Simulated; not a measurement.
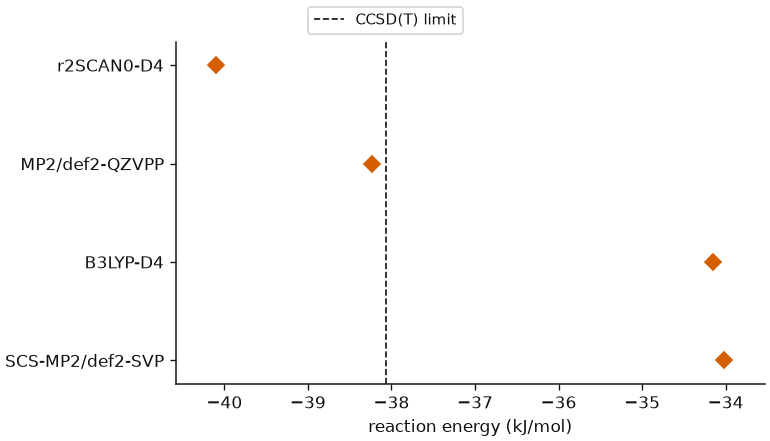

Electronic reaction energy of CH₆AlNO ([CH3][Al]([NH2])[OH]) + HCl (Cl) → CH₅AlClN ([CH3][Al]([NH2])[Cl]) + H₂O (O) (SMILES in brackets) at several levels (functionals in def2-TZVPP unless a basis is named), isolated molecules at PBE0-D4 triple-zeta geometries, minima by their frequencies, no zero-point or thermal terms. The line is frozen-core CCSD(T) at the basis limit (MP2 extrapolated from triple and quadruple zeta, plus CCSD(T) less MP2 in a smaller set). The distance of MP2/def2-QZVPP and SCS-MP2/def2-SVP to the limit includes basis error. The limit lies 4.2 kJ/mol from CCSD(T)/def2-TZVPP, so the line itself is uncertain by a part of that.

> What range do the values span, the line included?

From −40.1 kJ/mol (r2SCAN0-D4) to −34.0 kJ/mol (SCS-MP2/def2-SVP).

> What do zero-point energy and temperature add?

Zero-point change 7.6 kJ/mol; at 298.15 K and 1 bar the CCSD(T) limit plus thermal terms gives an enthalpy of reaction of −30.4 and a free energy of −30.3 kJ/mol (harmonic PBE0-D4 modes, ideal gas).
